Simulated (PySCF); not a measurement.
## Run report: BCl2, single-point calculation

- system: BCl2, multiplicity 2, SMILES Cl[B]Cl
- method: RPA (PBE)/def2-TZVP, UKS (PySCF 2.14.0)

The geometry comes from this level: PBE0-D4/def2-TZVP.

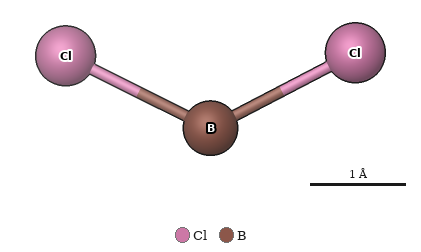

**Figure 1.** The structure (ball-and-stick view, seen at a tilt).

### Input (input.py)
```python
from pyscf import gto, dft
from pyscf.gw.urpa import URPA

mol = gto.M(
    atom='Cl 0.371500 -1.525600 0.030000; B -0.463900 -0.050300 -0.256900; Cl 0.081500 1.511100 0.213700',
    basis='def2-tzvp',
    max_memory=1860,
    spin=1,
    verbose=3,
)

mf = dft.UKS(mol)
mf.xc = 'pbe'
mf.grids.level = 5
mf.conv_tol = 1e-10
mf.kernel()
if not mf.converged:
    mf = mf.newton().run(mf.mo_coeff, mf.mo_occ)

rpa = URPA(mf, frozen=11)
rpa.kernel()
e_exx = mf.to_hf().energy_tot(mf.make_rdm1())
e_tot = e_exx + rpa.e_corr
print('Final energy', e_tot)
```

Hardware: 1 thread of Arm Neoverse V1, 24 GiB of memory available, shared host.

Launch command:
```bash
OMP_NUM_THREADS=1 python input.py
```

### Output
```
WARN: HOMO -0.168806511162813 >= LUMO -0.168806511162813

converged SCF energy = -944.873362936639  <S^2> = 0.75307599  2S+1 = 2.0030736
E(URPA) = -944.452406849494  E_corr = -0.743366820582011  E_hf = -943.709040028912
Final energy -944.4432305016686
```

### Results in brief

| quantity | value |
| --- | --- |
| outcome | converged |
| total energy | −944.443231 hartree |
| SCF energy | −944.873363 hartree |
| correlation energy | −0.743367 hartree |
| basis functions | 105 |
| ⟨S²⟩ | 0.753 |
| wall time | 23 s |
| peak memory | 0.54 GiB |
